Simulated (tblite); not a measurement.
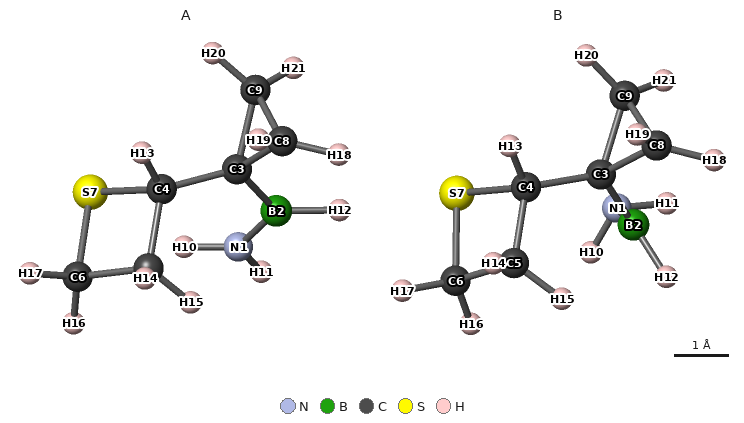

Two geometries of C₆H₁₂BNS, drawn at one scale. One is the start of a relaxation, the other its converged end. A ball-and-stick model, seen from a free direction.

Level of theory: tblite, GFN2-xTB geometry optimisation, gas phase. 

Q: Which one is relaxed?

A: Structure A is the relaxed one. Over 168 geometry steps the energy falls by 41.0 kcal/mol. The largest move after the best rigid fit is that of H12, 1.54 Å. Largest moves by element: H 1.54 Å, N 0.86 Å, C 0.38 Å, B 0.38 Å, S 0.23 Å. Some distances before and after: N1–B2 1.523 → 1.377 Å, N1–H11 1.055 → 1.005 Å, C8–H18 1.121 → 1.079 Å, C8–C9 1.521 → 1.488 Å. Bond angles that change, for instance: B2–N1–H11 106.4° → 124.0°, B2–N1–H10 108.0° → 122.6°, H18–C8–H19 122.0° → 113.6°. Groups turn about B2–C3 by about 65°.

The GFN2-xTB geometry optimisation behind this (21 atoms in its input) needed 1.4 s of wall time on one thread of Arm Neoverse V1, with a peak memory of 0.18 GiB. The host was shared with other jobs, which can slow a run.
